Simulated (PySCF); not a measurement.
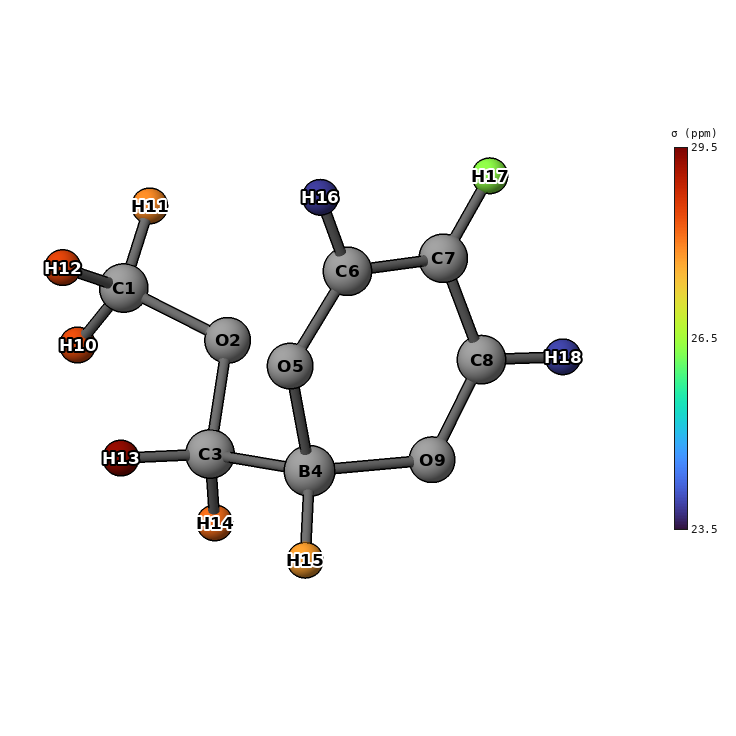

Atoms are coloured by their isotropic NMR shieldings (H only, the others grey). Geometry: an image of a reaction path computed with GFN2-xTB, not a minimum. Level of theory: GIAO PBE0/pcSseg-1 NMR shielding, non-relativistic, gas phase (PySCF 2.14.0).

Which H atom is the most shielded (lowest chemical shift)?

Answer. H13 (29.31 ppm).

Which H atom is the least shielded (highest chemical shift)?

Answer. H16 (23.86 ppm).

How wide is the range of H shifts?

Answer. 5.45 ppm.

List the isotropic NMR shieldings of the H atoms.

```
atom  σ (ppm)
 H10    28.42
 H11    27.89
 H12    28.51
 H13    29.31
 H14    28.12
 H15    27.72
 H16    23.86
 H17    26.34
 H18    23.93
```

Timing: the PBE0/pcSseg-1 NMR shielding run behind this (18 atoms in its input) needed 73 s of wall time on one thread (processor not recorded).
